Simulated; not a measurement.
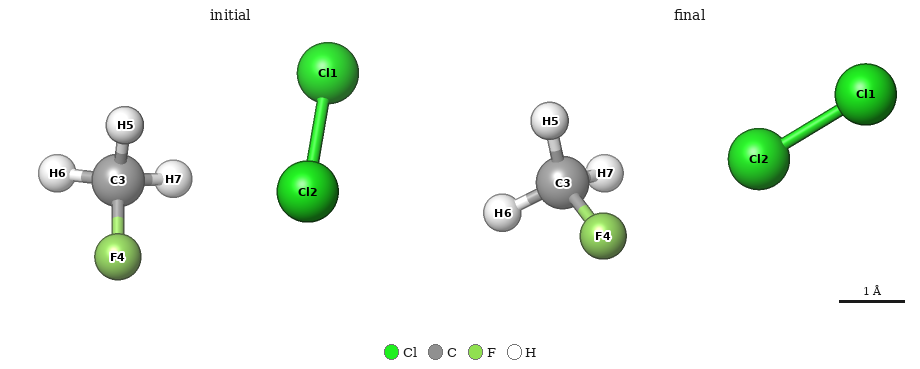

The structure of CH₃Cl₂F before (left) and after (right) a relaxation, at one scale.

The picture is a ball-and-stick view, seen at a tilt.

These are results of RKS PBE0-D4/def2-TZVP, not measurements.

Input
```yaml
crystal:
  periodic: [false, false, false]
  atoms:
    - {symbol: Cl, position_ang: [-0.159799, 0.838104, -2.739289]}
    - {symbol: Cl, position_ang: [-0.128627, -1.168414, -2.289894]}
    - {symbol: C, position_ang: [0.057393, 0.110819, 1.005153]}
    - {symbol: F, position_ang: [0.077743, -1.265044, 1.065905]}
    - {symbol: H, position_ang: [0.879376, 0.480206, 0.353266]}
    - {symbol: H, position_ang: [0.182632, 0.540496, 2.023991]}
    - {symbol: H, position_ang: [-0.908718, 0.463633, 0.580869]}
basis:
  gaussian: {orbitals: def2-TZVP}
hamiltonian: {xc: pbe0, dispersion: d4}
relax: {f_tol: 0.005, max_steps: 200}
```

Run as
```bash
dft run in.yaml --threads 4 --pin off --events-out ev --progress --plain --max-ram 9574MiB
```

**Summarise the run.**

The energy falls by 12.0 kJ/mol in 26 accepted moves (29 points after the start). Largest force component: 1.3 eV/Å at the start, 0.0028 eV/Å at the end. The line search rejected the trial steps at points 4, 22, 26 of the run, counted from 0. The largest move after the best rigid fit is that of Cl1, 1.54 Å. Largest moves by element: Cl 1.54 Å, H 0.67 Å, F 0.52 Å, C 0.27 Å. Among the contacts that change: Cl1–Cl2 2.056 → 1.987 Å, C3–H5 1.112 → 1.092 Å, C3–F4 1.377 → 1.382 Å. Cost: 18 s on 4 threads of AMD EPYC 9R45 96-Core, on a shared host.

Limits of the set-up: the start holds two separate molecules, 3.3 Å apart at their closest, whose relative position is a soft coordinate.
